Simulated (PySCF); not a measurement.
## Single-point calculation of Pb$_{2}$F$_{4}$

System: Pb$_{2}$F$_{4}$ (Pb2(F)2(F)2).
Method: RKS B3LYP, Pb def2-SVP with ECP60, F def2-SVP; non-relativistic Hamiltonian with a scalar-relativistic core potential; density fitting (PySCF 2.14.0).

It belongs to a series of runs on one base structure; here: finer grid at the relaxed geometry.

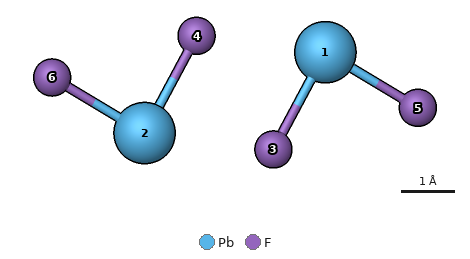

Figure 1. The structure (ball-and-stick view, seen at an oblique angle; atoms are numbered from 1 in the order of the input). Sticks mark near contacts. Bond lengths as drawn: F–Pb 2.09 to 2.16 Å.

Key numbers

```tsv
quantity	value
outcome	converged
total energy	−785.083820 hartree
HOMO	−7.97 eV
LUMO	−2.89 eV
largest force (length of the vector)	0.039 eV/Å
dipole moment	0.00 D
hardware	2 threads of Arm Neoverse V1, 24 GiB of memory available, shared host
wall time	14 s (CPU time 28 s)
peak memory	1.4 GiB
```

The input
```python
mol = gto.M(atom='''
Pb    -0.58624    -0.00000     1.87743
Pb     0.58624     0.00000    -1.87743
F      1.16152    -0.00000     0.60922
F     -1.16152     0.00000    -0.60922
F      0.66160    -0.00000     3.54927
F     -0.66160     0.00000    -3.54927''',
    basis={'Pb': 'def2-SVP', 'F': 'def2-SVP'},
    ecp={'Pb': 'def2-SVP'},
    charge=0, spin=0)
mf = dft.RKS(mol, xc='B3LYP')
mf.grids.atom_grid = (75, 302)  # f atoms: at least (60, 302), unpruned
mf = mf.density_fit()  # Pb def2-universal-JKFIT, F def2-universal-JKFIT
mf.conv_tol = 1e-09; mf.max_cycle = 55
mf.kernel(dm0)
```

The script is an equivalent of the set-up of the self-consistent field. The run itself was carried out by a driver, which started from the orbitals of the step before it where there was one and computed the further properties.

Launched with:
```bash
OMP_NUM_THREADS=2 python <driver script>
```

Log
```
init E= -785.083819501639
  HOMO = -0.292825908448737  LUMO = -0.106357063400884  gap/eV = 5.07408
cycle= 1 E= -785.083820375538  delta_E= -8.74e-07  |g|= 0.000217  |ddm|= 0.0015
  HOMO = -0.292822391794606  LUMO = -0.106354468344151  gap/eV = 5.07405
cycle= 2 E= -785.083820371942  delta_E= 3.6e-09  |g|= 0.000252  |ddm|= 0.000326
  HOMO = -0.292827689907662  LUMO = -0.106354763620278  gap/eV = 5.07419
cycle= 3 E= -785.083820381661  delta_E= -9.72e-09  |g|= 0.000104  |ddm|= 0.000237
  HOMO = -0.292828340137588  LUMO = -0.106354487455668  gap/eV = 5.07421
cycle= 4 E= -785.08382038347  delta_E= -1.81e-09  |g|= 2.22e-05  |ddm|= 7.12e-05
  HOMO = -0.29282691424842  LUMO = -0.106354667104981  gap/eV = 5.07417
cycle= 5 E= -785.083820383542  delta_E= -7.23e-11  |g|= 1.02e-05  |ddm|= 2.15e-05
  HOMO = -0.292828537637299  LUMO = -0.106354559482282  gap/eV = 5.07422
Extra cycle  E= -785.083820383475  delta_E= 6.68e-11  |g|= 2.2e-05  |ddm|= 2.22e-05
converged SCF energy = -785.083820383475
```

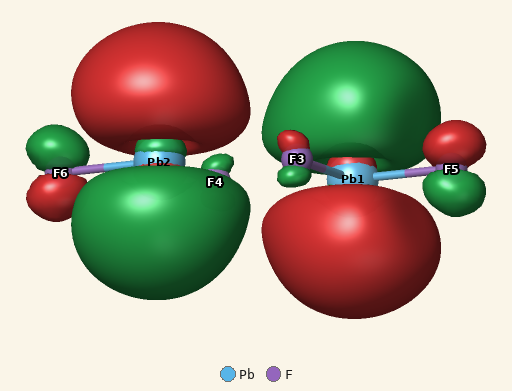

Figure 2. The LUMO at ±0.06 Å⁻³ᐟ² (green and red are the two phases), seen from the side. Its weight (Hirshfeld) is mainly on Pb1 (45 %) and Pb2 (45 %); it changes sign across the molecular plane (π type); it is gerade (even under inversion). Its energy is −2.89 eV.

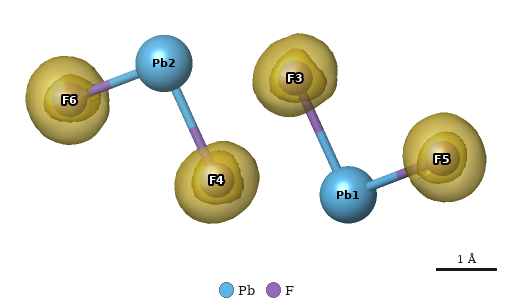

Figure 3. Isosurface of the ELF at 0.8 (yellow), seen at a tilt. Only the valence region is drawn (cores and ρ < 0.01 e/Å³ removed). Values along some short contacts: Pb1···F4 (2.55 Å): the ELF is only about 0.10 between them. Pb–F (2.09 Å): the ELF is about 0.15 at the midpoint.

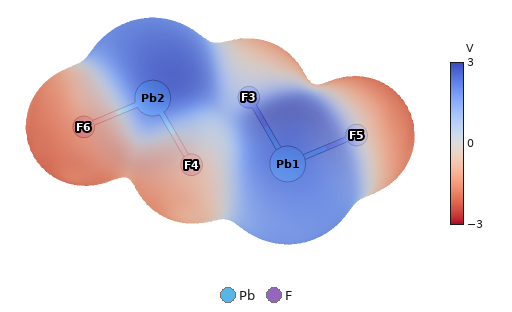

Figure 4. The molecular electrostatic potential painted on the density surface at 0.002 e/bohr³, seen at a tilt; the colour scale runs from red (negative) to blue (positive). Its dipole moment is zero.

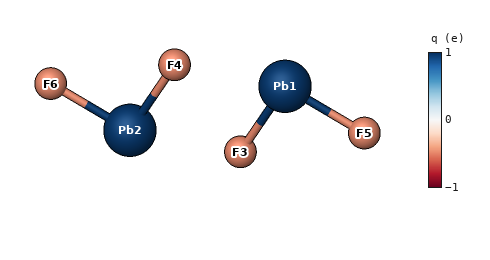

Figure 5. Mulliken charges, as the colour of each atom (ball-and-stick view, seen at a tilt; atoms are numbered from 1 in the order of the input; Mulliken charges depend strongly on the basis). By element: Pb +0.96 and F −0.48 to −0.47 e.
